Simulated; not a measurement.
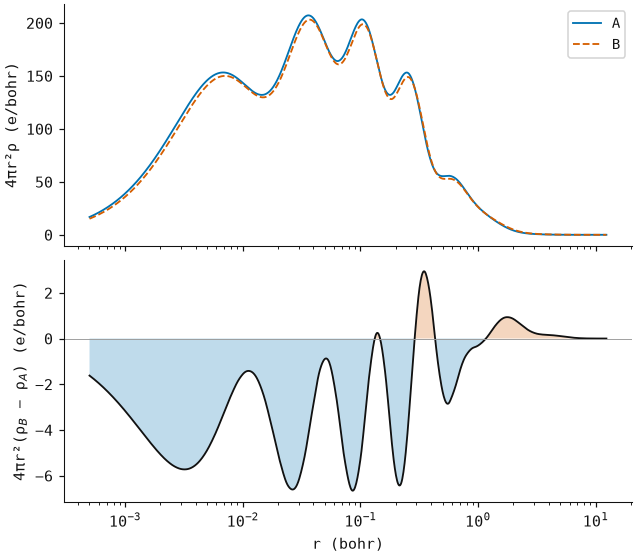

Two nuclei with the same 100 electrons, [Rn] 5f13 7s1 (high spin), were computed: No²⁺; Z = 100.5 with 100 electrons. Method: scalar-relativistic Kohn-Sham, BLYP, spin-polarised, spherical densities, finite nucleus; computed with the in-house radial solver.

The plot shows both radial densities and the radial density of run B less that of run A; on the logarithmic r axis, areas aren't charges.

Which run is A and which is B? Where does the charge move?

A is No²⁺; B is Z = 100.5 with 100 electrons. B holds 1.8 electrons more than A where the difference is positive (most at r = 0.35 bohr) and 1.8 electrons fewer where it is negative (most at r = 0.086 bohr), with no net change. The larger nuclear charge draws every shell in.

Cost: two timed runs behind this took 0.35 s of wall time each, on one thread (processor not recorded).
